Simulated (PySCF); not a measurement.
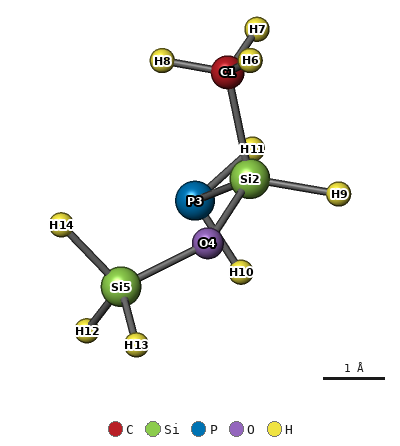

Fig. 1: The structure (ball-and-stick view, seen at a tilt; atoms are numbered from 1 in the order of the input). Bond lengths as drawn: C–H 1.10 Å, C–Si 1.87 Å, H–P 1.43 Å, H–Si 1.49 Å, O–Si 1.66 Å and P–Si 2.27 Å.

**CH$_{9}$OPSi$_{2}$: one change and its effect**

System: CH$_{9}$OPSi$_{2}$.
Method of the first run: TDDFT PBE0/def2-SVP, vertical, gas phase, core orbitals frozen in the response (PySCF 2.14.0).

The geometry comes from this level: PBE0-D3(BJ)/def2-SVP. Text and figures count atoms from 1; the logs count them from 0 in places.

**Input, the first run**
```
{"job": {"kind": "uv", "xc": "PBE0", "basis": "def2-SVP"}, "charge": 0, "multiplicity": 1}
C     -1.466583    -1.217888     0.807804
Si    -0.232632     0.137864     0.444962
P     -0.973736     1.315958    -1.347494
O      1.250754    -0.509902     0.057908
Si     2.103933    -1.221674    -1.173066
H     -1.110878    -1.851957     1.635076
H     -2.441604    -0.794412     1.096521
H     -1.618682    -1.857343    -0.075664
H     -0.031697     0.994482     1.650068
H     -0.106353     2.426461    -1.111420
H     -2.056884     1.884933    -0.606518
H      2.124145    -0.332015    -2.373767
H      3.498331    -1.454163    -0.702979
H      1.486238    -2.529411    -1.551383
```

The first line tells a small driver script what to run in PySCF; the rest is the geometry in Å.

Hardware: 1 CPU thread, shared host.

**Output (the first run)**
```
coarse grid: 12624 points
cycle   1  E = -1038.0435352826  dE =  8.198e-02  |g| = 7.332e-01  |ddm| = 3.420e+00
cycle   2  E = -1037.8418194942  dE =  2.017e-01  |g| = 1.239e+00  |ddm| = 1.733e+00
cycle   3  E = -1038.1483922082  dE = -3.066e-01  |g| = 1.117e-01  |ddm| = 1.225e+00
cycle   4  E = -1038.1511329215  dE = -2.741e-03  |g| = 4.151e-02  |ddm| = 1.582e-01
cycle   5  E = -1038.1515954189  dE = -4.625e-04  |g| = 5.974e-03  |ddm| = 4.416e-02
cycle   6  E = -1038.1516065476  dE = -1.113e-05  |g| = 1.305e-03  |ddm| = 1.099e-02
cycle   7  E = -1038.1516071104  dE = -5.628e-07  |g| = 3.494e-04  |ddm| = 2.837e-03
final grid: 106544 points
cycle   8  E = -1038.2804931556  dE = -8.831e-06  |g| = 7.058e-03  |ddm| = 1.989e-02
cycle   9  E = -1038.2804803970  dE =  1.276e-05  |g| = 1.063e-02  |ddm| = 1.481e-02
cycle  10  E = -1038.2805038625  dE = -2.347e-05  |g| = 9.659e-04  |ddm| = 8.929e-03
cycle  11  E = -1038.2805040871  dE = -2.246e-07  |g| = 9.387e-05  |ddm| = 1.088e-03
cycle  12  E = -1038.2805040894  dE = -2.364e-09  |g| = 3.150e-05  |ddm| = 1.527e-04
cycle  13  E = -1038.2805040898  dE = -3.140e-10  |g| = 5.917e-06  |ddm| = 5.770e-05
converged SCF energy = -1038.2805040898

Static polarisability (au): isotropic 82.042, principal 72.483 83.589 90.055

Singlet excitations
state   eV       nm        f      main configurations
  1   6.3281    195.9   0.01301   H->L 0.88, H->L+1 0.09
  2   6.9950    177.2   0.02641   H->L+1 0.78, H->L 0.09
  3   7.2700    170.5   0.00310   H-1->L 0.92
  4   7.4158    167.2   0.02144   H->L+2 0.71, H->L+3 0.20
  5   7.6933    161.2   0.00269   H-2->L 0.84
  6   7.9172    156.6   0.22687   H->L+3 0.69, H->L+2 0.16
  7   7.9985    155.0   0.02532   H->L+4 0.73, H-1->L+1 0.13
  8   8.1084    152.9   0.04110   H-1->L+1 0.71, H->L+4 0.13
  9   8.2261    150.7   0.02977   H-3->L 0.70, H-1->L+1 0.10
 10   8.4746    146.3   0.02062   H-2->L+1 0.59, H-1->L+2 0.19

Triplet excitations (Tamm-Dancoff, eV): 5.6479 5.8603 6.6144 6.9587
```

For the second run the input was changed thus:
```diff
-"basis": "def2-SVP"
+"basis": "6-31G*"
```

Predict how the results change.

The total energy of the second run is 196.2 kcal/mol lower, which measures the change of settings and not a stability. The HOMO goes from −7.31 to −7.24 eV. The dipole moment goes from 0.96 to 1.04 D. The lowest excitation goes from 6.33 to 6.25 eV. The strongest computed line goes from 7.92 to 7.70 eV (the strongest in each run, whichever transition that is). The number of SCF iterations is the same. The basis functions go from 127 to 100.

**Output (the second run)**
```
coarse grid: 12624 points
cycle   1  E = -1038.5469962045  dE =  1.204e-01  |g| = 7.458e-01  |ddm| = 3.201e+00
cycle   2  E = -1038.3418657008  dE =  2.051e-01  |g| = 1.252e+00  |ddm| = 1.700e+00
cycle   3  E = -1038.6567033037  dE = -3.148e-01  |g| = 1.183e-01  |ddm| = 1.200e+00
cycle   4  E = -1038.6598542166  dE = -3.151e-03  |g| = 4.048e-02  |ddm| = 1.529e-01
cycle   5  E = -1038.6602910976  dE = -4.369e-04  |g| = 5.966e-03  |ddm| = 4.192e-02
cycle   6  E = -1038.6603028861  dE = -1.179e-05  |g| = 1.197e-03  |ddm| = 1.029e-02
cycle   7  E = -1038.6603033981  dE = -5.119e-07  |g| = 2.784e-04  |ddm| = 2.381e-03
final grid: 106544 points
cycle   8  E = -1038.5931315347  dE = -6.395e-06  |g| = 6.498e-03  |ddm| = 1.532e-02
cycle   9  E = -1038.5931226954  dE =  8.839e-06  |g| = 9.242e-03  |ddm| = 1.364e-02
cycle  10  E = -1038.5931414781  dE = -1.878e-05  |g| = 1.024e-03  |ddm| = 7.882e-03
cycle  11  E = -1038.5931417212  dE = -2.431e-07  |g| = 8.077e-05  |ddm| = 9.932e-04
cycle  12  E = -1038.5931417229  dE = -1.771e-09  |g| = 3.205e-05  |ddm| = 1.511e-04
cycle  13  E = -1038.5931417233  dE = -3.058e-10  |g| = 5.922e-06  |ddm| = 5.150e-05
converged SCF energy = -1038.5931417233

Static polarisability (au): isotropic 77.993, principal 67.950 79.165 86.863

Singlet excitations
state   eV       nm        f      main configurations
  1   6.2545    198.2   0.01326   H->L 0.90
  2   7.0670    175.4   0.01720   H->L+1 0.47, H->L+2 0.41
  3   7.1547    173.3   0.00274   H-1->L 0.91
  4   7.3907    167.8   0.10420   H->L+2 0.38, H->L+3 0.29, H->L+1 0.26
  5   7.6087    163.0   0.01759   H-2->L 0.84
  6   7.7002    161.0   0.24880   H->L+3 0.63, H->L+2 0.13, H->L+1 0.13
  7   8.0402    154.2   0.01117   H-1->L+1 0.45, H->L+4 0.23, H-3->L 0.17
  8   8.1259    152.6   0.03200   H->L+4 0.64, H-3->L 0.18
  9   8.1647    151.9   0.04852   H-3->L 0.40, H-1->L+1 0.40
 10   8.3777    148.0   0.02611   H-1->L+2 0.69

Triplet excitations (Tamm-Dancoff, eV): 5.5877 5.8025 6.5035 6.8741
```

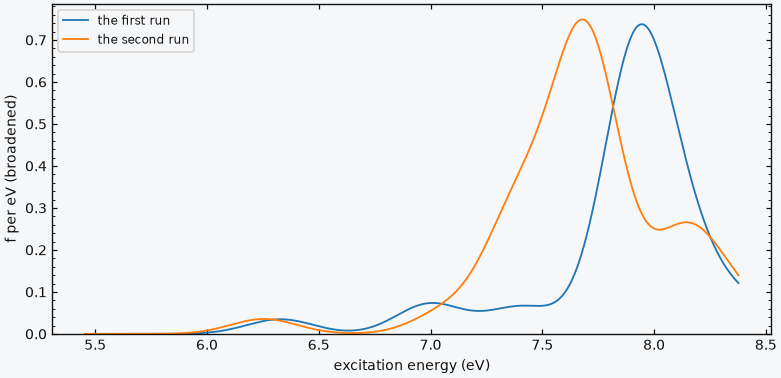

Fig. 2: Absorption of the two runs from their computed states, each broadened by a Gaussian of 0.35 eV full width; the range ends where the shorter list of states ends.

**The two runs side by side**

| quantity | the first run | the second run |
| --- | --- | --- |
| outcome | converged | converged |
| total energy (hartree) | −1038.280504 | −1038.593142 |
| HOMO (eV) | −7.31 | −7.24 |
| LUMO (eV) | 0.27 | 0.22 |
| dipole moment (D) | 0.96 | 1.04 |
| lowest excitation (eV) | 6.33 | 6.25 |
| SCF iterations | 13 | 13 |
| strongest computed line (eV) | 7.92 | 7.70 |
| basis functions | 127 | 100 |
| wall time (shared host) | 15 s | 11 s |
